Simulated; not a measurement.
## Run report: SnF3, geometry relaxation

SnF3, multiplicity 2, computed with B3LYP/def2-SVP, UKS, core potentials def2-SVP.

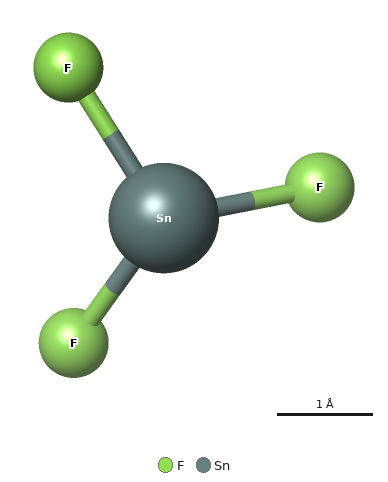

*The input geometry (ball-and-stick view, seen at a tilt). Sticks mark near contacts.*

Bond lengths as drawn: F–Sn 1.88 Å.

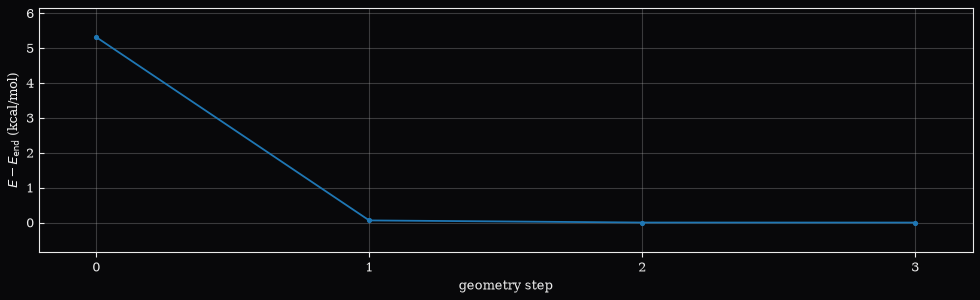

*Progress of the relaxation, step by step (the first geometry is step 0 here and step 1 in the log).*

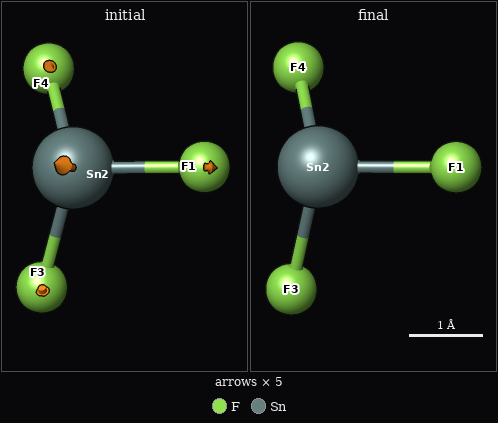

*Before (left) and after (right) the relaxation, at one scale (ball-and-stick view, seen at a tilt). The orange arrows give the displacements, magnified 5 times.*

Over 3 geometry steps the energy falls by 5.31 kcal/mol. The largest force component goes from 1.9 to 0.001 eV/Å. Sn2 moves most after the best rigid fit: 0.098 Å. Largest moves by element: Sn 0.098 Å, F 0.041 Å. Distances before and after: F1–Sn2 1.876 → 1.947 Å. Among the angles that change: F1–Sn2–F3 109.5° → 105.9°. (Atoms are counted from 1 in the order of the input.)

The input that produced these results follows, with the program's output.

The input
```yaml
basis:
  gaussian: {orbitals: def2-SVP}
crystal:
  periodic: [false, false, false]
  atoms:
    - {symbol: F, position_ang: [0.130300, -0.871400, 1.656700]}
    - {symbol: Sn, position_ang: [0.009900, -0.014700, -0.008300]}
    - {symbol: F, position_ang: [-0.477600, -1.263800, -1.320800]}
    - {symbol: F, position_ang: [1.672500, 0.736200, -0.447200]}
magnetization: {spin_polarized: true, initial_magnetization: 1}
hamiltonian: {xc: {name: B3LYP}}
relax: {}
```

Launch command:
```bash
dft run molecule.yaml --threads 1 --pin off --max-ram 3480MiB --events-out events.jsonl --progress --plain --runs-dir runs
```

The program's output
```
The last accepted step is kept in runs//last_step.txt (removed where the run ends without a failure and the disk answers)
Functional definition: B3LYP
  name "B3LYP"
  parameter a0 = 0.2
  parameter ax = 0.72
  parameter ac = 0.81
  exchange = (1 - a0 - ax)*slater_x + ax*b88_x + a0*exact_x
  correlation = (1 - ac)*vwn_rpa_c + ac*lyp_c
794 factors; integrals over basis functions are off by at most 1.3e-4 eV
mean field evaluation 1: about -13972.1168 eV, gradient 4.2e1 eV
mean field evaluation 2: about -13953.0367 eV, gradient 8.7e1 eV
mean field evaluation 4: about -13978.2592 eV, gradient 7.0e-1 eV
mean field evaluation 8: about -13978.2978 eV, gradient 3.9e-2 eV
mean field -13978.29780529 eV, -513.6929695137 hartree, gradient 3.8e-5 eV, S^2 0.752429; 0 other end points of the search recorded, 0 dependent functions left out
the calculation of the forces begins
reference -13978.29800666 eV, -513.6929769140 hartree; 25, 24 occupied and 43, 44 virtual orbitals, 794 factors
relax step   1: F+E_penalty+E_count = -13978.29780529 eV  Δ(F+E_penalty+E_count) = +0.000e0 eV  max|allowed force component| = 1.868e0 eV/Å  Δτ_max = 0.0000 Å  (26 SCF iters, accepted)
these checks for a lower state are left out or cut short: starts, cluster_reference, orbital_swaps, neighbouring_geometries, increment
794 factors; integrals over basis functions are off by at most 1.4e-4 eV
mean field evaluation 16: about -13978.3486 eV, gradient 6.9e0 eV
mean field -13978.52559851 eV, -513.7013407603 hartree, gradient 2.0e-5 eV, S^2 0.753392; 0 other end points of the search recorded, 0 dependent functions left out
the calculation of the forces begins
reference -13978.52579945 eV, -513.7013481448 hartree; 25, 24 occupied and 43, 44 virtual orbitals, 794 factors
relax step   2: F+E_penalty+E_count = -13978.52559851 eV  Δ(F+E_penalty+E_count) = -2.278e-1 eV  max|allowed force component| = 1.085e-1 eV/Å  Δτ_max = 0.1162 Å  (30 SCF iters, accepted)
these checks for a lower state are left out or cut short: starts, cluster_reference, orbital_swaps, neighbouring_geometries, increment
794 factors; integrals over basis functions are off by at most 1.4e-4 eV
mean field -13978.52822436 eV, -513.7014372585 hartree, gradient 1.2e-5 eV, S^2 0.753471; 0 other end points of the search recorded, 0 dependent functions left out
the calculation of the forces begins
reference -13978.52842578 eV, -513.7014446605 hartree; 25, 24 occupied and 43, 44 virtual orbitals, 794 factors
relax step   3: F+E_penalty+E_count = -13978.52822436 eV  Δ(F+E_penalty+E_count) = -2.626e-3 eV  max|allowed force component| = 2.222e-2 eV/Å  Δτ_max = 0.0203 Å  (32 SCF iters, accepted)
these checks for a lower state are left out or cut short: starts, cluster_reference, orbital_swaps, neighbouring_geometries, increment
794 factors; integrals over basis functions are off by at most 1.4e-4 eV
mean field evaluation 32: about -13978.5283 eV, gradient 4.8e-5 eV
mean field -13978.52825663 eV, -513.7014384444 hartree, gradient 8.8e-5 eV, S^2 0.753484; 0 other end points of the search recorded, 0 dependent functions left out
the calculation of the forces begins
reference -13978.52845804 eV, -513.7014458459 hartree; 25, 24 occupied and 43, 44 virtual orbitals, 794 factors
relax step   4: F+E_penalty+E_count = -13978.52825663 eV  Δ(F+E_penalty+E_count) = -3.227e-5 eV  max|allowed force component| = 9.998e-4 eV/Å  Δτ_max = 0.0019 Å  (22 SCF iters, accepted)
794 factors; integrals over basis functions are off by at most 1.4e-4 eV
mean field -13978.52825663 eV, -513.7014384444 hartree, gradient 8.8e-5 eV, S^2 0.753484; 1 other end points of the search recorded, 0 dependent functions left out
the calculation of the forces begins
reference -13978.52845804 eV, -513.7014458459 hartree; 25, 24 occupied and 43, 44 virtual orbitals, 794 factors
Total energy: -13978.52845804 eV, -513.7014458459 hartree
Atom 0 at     0.148525    -0.900609     1.678727 Å, force    -0.000063    -0.000370     0.001000 eV/Å
Atom 1 at    -0.057621     0.056003    -0.003940 Å, force    -0.000309     0.000363    -0.000045 eV/Å
Atom 2 at    -0.468084    -1.298627    -1.340149 Å, force    -0.000406    -0.000550    -0.000720 eV/Å
Atom 3 at     1.712280     0.729533    -0.454238 Å, force     0.000778     0.000557    -0.000235 eV/Å
Dipole moment:    -0.441591     0.461937     0.029286 e Å
```

Trajectory as extended XYZ (Å, eV, eV/Å), 4 frames, from step=1 to step=4
```
4
Properties=species:S:1:pos:R:3:forces:R:3 step=1 energy=-13978.29781
F     0.1303   -0.8714    1.6567    0.2787  -1.0338   1.6806
Sn    0.0099   -0.0147   -0.0083   -1.7838   1.8676   0.1186
F    -0.4776   -1.2638   -1.3208   -0.3392  -1.4327  -1.3436
F     1.6725    0.7362   -0.4472    1.8443   0.5989  -0.4556
4
Properties=species:S:1:pos:R:3:forces:R:3 step=2 energy=-13978.52560
F     0.1555   -0.9014    1.6634   -0.0190  -0.0270   0.1085
Sn   -0.0703    0.0692   -0.0030   -0.0025   0.0031   0.0001
F    -0.4556   -1.2959   -1.3290   -0.0583  -0.0524  -0.0824
F     1.7055    0.7143   -0.4510    0.0799   0.0763  -0.0261
4
Properties=species:S:1:pos:R:3:forces:R:3 step=3 energy=-13978.52822
F     0.1480   -0.9002    1.6791    0.0045  -0.0108   0.0136
Sn   -0.0563    0.0546   -0.0040   -0.0211   0.0222   0.0012
F    -0.4687   -1.2983   -1.3404   -0.0006  -0.0140  -0.0110
F     1.7121    0.7302   -0.4543    0.0172   0.0026  -0.0038
4
Properties=species:S:1:pos:R:3:forces:R:3 step=4 energy=-13978.52826
F     0.1485   -0.9006    1.6787   -0.0001  -0.0004   0.0010
Sn   -0.0576    0.0560   -0.0039   -0.0003   0.0004   0.0000
F    -0.4681   -1.2986   -1.3401   -0.0004  -0.0006  -0.0007
F     1.7123    0.7295   -0.4542    0.0008   0.0006  -0.0002
```

Summary

```csv
quantity,value
outcome,converged
total energy,−513.701446 hartree
basis functions,68
largest force,0.001 eV/Å
⟨S²⟩,0.753
SCF solution under orbital rotations,stable
dipole moment,3.07 D
hardware,"1 thread of Arm Neoverse V2, 24 GiB of memory available, shared host"
wall time,17 s
peak memory,0.18 GiB
```
